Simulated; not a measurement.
# Short-range order in 43SiO₂–29B₂O₃–14K₂O–14Al₂O₃ (mol %) glass

A 43SiO₂–29B₂O₃–14K₂O–14Al₂O₃ (mol %) glass at 2.44 g/cm³. 81 atoms were held at 3000 K as a melt, then quenched to 300 K at 10 K/ps, with Guillot and Sator's pair potential (2007) with the boron terms of Wang and co-workers (2018). After that the atoms were relaxed with r²SCAN in the fixed cell. At this density r²SCAN finds a pressure of −1.8 GPa: the cell would rather shrink. g(r) compares the number of pairs at each distance with that of a uniform spread of atoms, here smoothed by 0.07 Å. Other pairs aren't drawn.

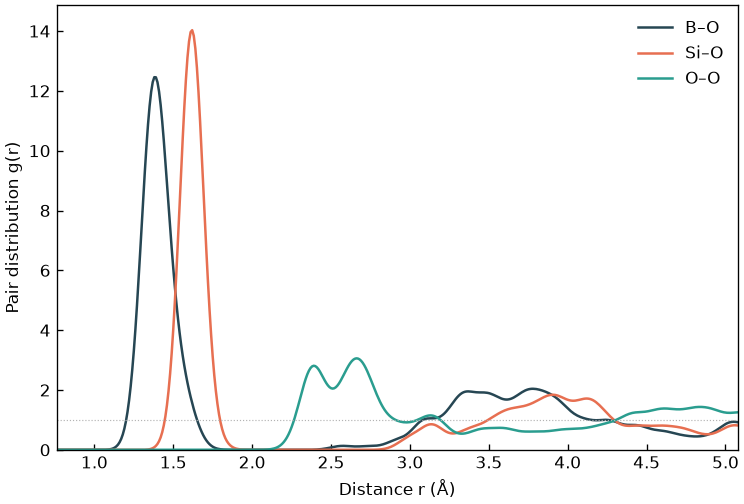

The B–O bonds average 1.42 Å, with a spread of 0.07 Å, and no B–O pair lies between 1.62 and 2.56 Å, so neighbours can be counted without a choice of cutoff: 3.33 for each B atom on average. The Si–O bonds average 1.63 Å, with a spread of 0.03 Å, and no Si–O pair lies between 1.75 and 2.97 Å, so neighbours can be counted without a choice of cutoff: every Si atom has four. The curves end at 5.1 Å, half the width of the periodic box.

Values given without a source come from calculations.

Cost of the run (relaxation of atoms, r2SCAN, K2Al2Si3B4O16, 81 atoms, k-mesh 1×1×1, cutoff 500 eV): 4.9 min of wall time on 4 threads of AMD EPYC 7R13 (Zen 3), shared host.
